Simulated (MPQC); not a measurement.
**A workflow on doublet [BeH2O2]+**

Aim: the energy (doublet [BeH2O2]+, UBHLYP/pc-0), then the energy (singlet BeH2O2, BHLYP/pc-1), then the energy (doublet [BeH2O2]+, UBHLYP/pc-1), then the energy (singlet BeH2O2, BHLYP/pc-2), then a single-point energy (doublet [BeH2O2]+, UBHLYP/pc-2) of BeH2O2. 

The results are computed with MPQC 2.3.1.

4 further runs of the same task are left out: 4 set aside as unsound or not needed.

## Step 1: Starting point

[BeH2O2]+ has 5 atoms, charge +1, and is taken as a doublet. SMILES of the parent species: `[OH][Be][OH]`. The shape comes from GFN2-xTB, which is rough for such elements, and wasn't checked as a minimum. That shape belongs to the parent species and isn't relaxed for this state.

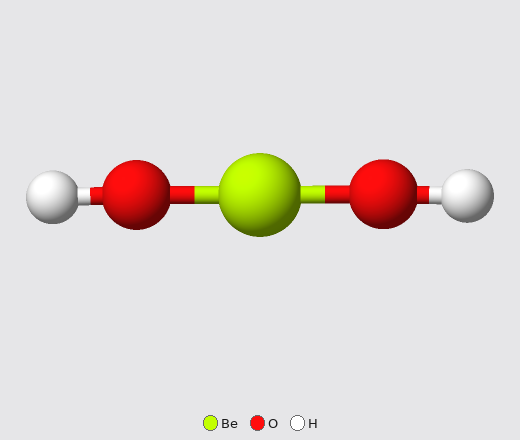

The structure, seen from a chosen angle (beryllium green, oxygen red, hydrogen white).

## Step 2: The energy at UBHLYP/pc-0 (run 1)

File job.in:

```
% emacs should use -*- KeyVal -*- mode
molecule<Molecule>: (
   symmetry = c1
   unit = angstrom
   { atoms geometry } = {
      Be [ 0.002550    -0.004700     0.001640 ]
      O  [ -0.177660     0.408560     1.311130 ]
      H  [ -0.310140     0.709990     2.190770 ]
      O  [ 0.185700    -0.425820    -1.304360 ]
      H  [ 0.299550    -0.688030    -2.199180 ]
   }
)
basis<GaussianBasisSet>: (
   name = "pc-0"
   molecule = $:molecule
   basisdir = "."
   puream = yes
)
mpqc: (
   checkpoint = no
   savestate = no
   restart = no
   do_energy = yes
   do_gradient = no
   optimize = no
   mole<UKS>: (
      molecule = $:molecule
      basis = $:basis
      total_charge = 1
      multiplicity = 2
      memory = 1000000000
      print_evals = yes
      print_npa = yes
      maxiter = 70
      value_accuracy = 1e-08
      functional<SumDenFunctional>: (
         a0 = 0.5
         coefs = [ 0.5 0.5 1 ]
         funcs: [ <SlaterXFunctional>: () <Becke88XFunctional>: () <LYPCFunctional>: () ]
      )
      integrator<RadialAngularIntegrator>: ( grid = fine )
      guess_wavefunction<UHF>: (
         molecule = $:molecule
         total_charge = 1
         multiplicity = 2
         memory = 1000000000
         value_accuracy = 1e-3
         basis<GaussianBasisSet>: (
            name = "STO-2G"
            molecule = $:molecule
         )
      )
   )
)
```

The basis set pc-0 is read from a file made from the Basis Set Exchange's data (not shown).

On the command line:

```bash
$ mpqc -o job.out job.in
```

Log:

```text
MPQC: Massively Parallel Quantum Chemistry
                                   Version 2.3.1

  Using IntegralV3 by default for molecular integrals evaluation

      USCF::init: total charge = 1

      alpha = [ 11 ]
      beta  = [ 10 ]

  USCF::init: total charge = 1

  alpha = [ 11 ]
  beta  = [ 10 ]

  Molecular formula H2BeO2

  MPQC options:
    matrixkit     = <ReplSCMatrixKit>
    restart       = no
    checkpoint    = no
    savestate     = no
    do_energy     = yes
    do_gradient   = no
    optimize      = no
    write_pdb     = no
    print_mole    = yes
    print_timings = yes

  SCF::compute: energy accuracy = 1.0000000e-08

  nuclear repulsion energy =   49.9213513305

  Projecting guess wavefunction into the present basis set

      SCF::compute: energy accuracy = 1.0000000e-03

      nuclear repulsion energy =   49.9213513305

      Starting from core Hamiltonian guess

[... 7 lines left out ...]
      iter     3 energy = -158.2832837933 delta = 3.15077e-02
[... 8 lines left out ...]
      total scf energy = -158.2959057026
[... 20 lines left out ...]
  Integrated electron density error = 0.001107271867
[... 4 lines left out ...]
  iter     5 energy = -165.5245446631 delta = 9.00894e-04
[... 4 lines left out ...]
  Integrated electron density error = 0.000027680723
[... 4 lines left out ...]
  iter    10 energy = -165.5247747422 delta = 5.21261e-06
[... 5 lines left out ...]
  Integrated electron density error = 0.000027682107
[... 3 lines left out ...]
  Integrated electron density error = 0.000027682128
  iter    65 energy = -165.5248295780 delta = 9.47678e-08
  Integrated electron density error = 0.000027682133
[... 1 line left out ...]
  Integrated electron density error = 0.000027682137
[... 1 line left out ...]
  Integrated electron density error = 0.000027682143
[... 1 line left out ...]
  Integrated electron density error = 0.000027682166
[... 1 line left out ...]
  Integrated electron density error = 0.000027682170
  iter    70 energy = -165.5248295780 delta = 3.47995e-08
[... 1 line left out ...]
  <S^2>exact = 0.750000
  <S^2>      = 0.762300

  total scf energy = -165.5248295780
ERROR: SC EXCEPTION RAISED:
terminate called after throwing an instance of 'sc::ToleranceExceeded'
```

Run time: 14 s. Hardware: 1 thread of AMD EPYC 9B45 (Zen 5), shared host.

The run stopped without converging.

## Step 3: Singlet neutral BeH2O2: the energy at BHLYP/pc-1 (run 2)

job.in: that of step 2 with these lines changed.

```diff
@@ -13,3 +13,3 @@
 basis<GaussianBasisSet>: (
-   name = "pc-0"
+   name = "pc-1"
    molecule = $:molecule
@@ -25,7 +25,6 @@
    optimize = no
-   mole<UKS>: (
+   mole<CLKS>: (
       molecule = $:molecule
       basis = $:basis
-      total_charge = 1
-      multiplicity = 2
+      total_charge = 0
       memory = 1000000000
@@ -41,6 +40,5 @@
       integrator<RadialAngularIntegrator>: ( grid = fine )
-      guess_wavefunction<UHF>: (
+      guess_wavefunction<CLHF>: (
          molecule = $:molecule
-         total_charge = 1
-         multiplicity = 2
+         total_charge = 0
          memory = 1000000000
```

The basis set pc-1 is read from a file made from the Basis Set Exchange's data (not shown).

On the command line:

```bash
$ mpqc -o job.out job.in
```

Log:

```text
MPQC: Massively Parallel Quantum Chemistry
[...]
      CLSCF::init: total charge = 0
[...]
      nbasis = 17
[...]
      iter     1 energy = -158.0563905472 delta = 4.49002e-01
[...]
  Integrated electron density error = 0.009560506861
  iter     1 energy = -166.0163914836 delta = 1.47714e-01
  Integrated electron density error = -0.001038140186
  iter     2 energy = -166.3649219459 delta = 4.03378e-02
[...]
  Integrated electron density error = 0.000025610315
  iter     8 energy = -166.3934856511 delta = 2.70863e-06
  Integrated electron density error = 0.000025610280
  iter     9 energy = -166.3934856512 delta = 6.08798e-07
  Integrated electron density error = 0.000025610290
  iter    10 energy = -166.3934856512 delta = 2.30688e-07
  Integrated electron density error = 0.000025610286
  iter    11 energy = -166.3934856512 delta = 9.71142e-08
[...]
  LUMO is    12   A =   0.055976
  total scf energy = -166.3934856512
Value of the MolecularEnergy: -166.3934856512
[...]
        symmetry = c1
[...]
```

It took 2.4 s on 1 thread of AMD EPYC 9B45 (Zen 5), shared host.

Runs 3 to 4 aren't shown in full; the table further down has their settings and results.

## Step 4: A single-point energy at UBHLYP/pc-2 (run 5)

job.in: that of step 3 with these lines changed.

```diff
@@ -13,3 +13,3 @@
 basis<GaussianBasisSet>: (
-   name = "pc-1"
+   name = "pc-2"
    molecule = $:molecule
@@ -25,6 +25,7 @@
    optimize = no
-   mole<CLKS>: (
+   mole<UKS>: (
       molecule = $:molecule
       basis = $:basis
-      total_charge = 0
+      total_charge = 1
+      multiplicity = 2
       memory = 1000000000
@@ -40,5 +41,6 @@
       integrator<RadialAngularIntegrator>: ( grid = fine )
-      guess_wavefunction<CLHF>: (
+      guess_wavefunction<UHF>: (
          molecule = $:molecule
-         total_charge = 0
+         total_charge = 1
+         multiplicity = 2
          memory = 1000000000
```

The basis set pc-2 is read from a file made from the Basis Set Exchange's data (not shown).

On the command line:

```bash
$ mpqc -o job.out job.in
```

Log:

```text
MPQC: Massively Parallel Quantum Chemistry
[...]
      USCF::init: total charge = 1
[...]
      iter     1 energy = -157.7928167801 delta = 4.26921e-01
[...]
  Integrated electron density error = 0.007989051390
  iter     1 energy = -165.5737708573 delta = 6.00311e-02
  Integrated electron density error = 0.011378985873
  iter     2 energy = -166.0560135462 delta = 1.69339e-02
[...]
  Integrated electron density error = 0.000019182001
  iter    25 energy = -166.0965957851 delta = 1.17879e-08
  Integrated electron density error = 0.000019182002
  iter    26 energy = -166.0965957851 delta = 1.35334e-08
  Integrated electron density error = 0.000019182003
  iter    27 energy = -166.0965957851 delta = 1.21927e-08
  Integrated electron density error = 0.000019182004
  iter    28 energy = -166.0965957851 delta = 1.04683e-08
[...]
  <S^2>      = 0.783765
  total scf energy = -166.0965957851
Value of the MolecularEnergy: -166.0965957851
[...]
        symmetry = c1
[...]
        nbasis = 103
[...]
      nalpha = 11
      nbeta = 10
[...]
```

It took 53 s on 1 thread of AMD EPYC 9B45 (Zen 5), shared host; peak memory 0.51 GiB.

## Step 5: The series

```tsv
run	level	partner	energy (Eh)	wall time
1	UBHLYP/pc-0	cation	not converged	14 s
2	BHLYP/pc-1	base	-166.393486	2.4 s
3	UBHLYP/pc-1	cation	-165.973808	14 s
4	BHLYP/pc-2	base	-166.520042	17 s
5	UBHLYP/pc-2	cation	-166.096596	53 s
```

## Step 6: What came out

```
                                                      quantity          value
                              run 5, UBHLYP/pc-2: total energy  -166.09660 Eh
                                      run 5, UBHLYP/pc-2: ⟨S²⟩          0.784
vertical ionisation energy (to the doublet cation), BHLYP/pc-1      11.420 eV
vertical ionisation energy (to the doublet cation), BHLYP/pc-2      11.523 eV
```

**Reading.** At BHLYP/pc-1: the vertical ionisation energy comes to 11.42 eV (263 kcal/mol). −ε(HOMO) before ionisation, 10.07 eV, is 1.35 eV below this ionisation energy. At BHLYP/pc-2: removing an electron at fixed nuclei costs 11.52 eV (266 kcal/mol). −ε(HOMO) before ionisation, 10.37 eV, is 1.15 eV below this ionisation energy. All runs together took 1.7 min, the longest 53 s. 1 of the 5 runs did not end normally.
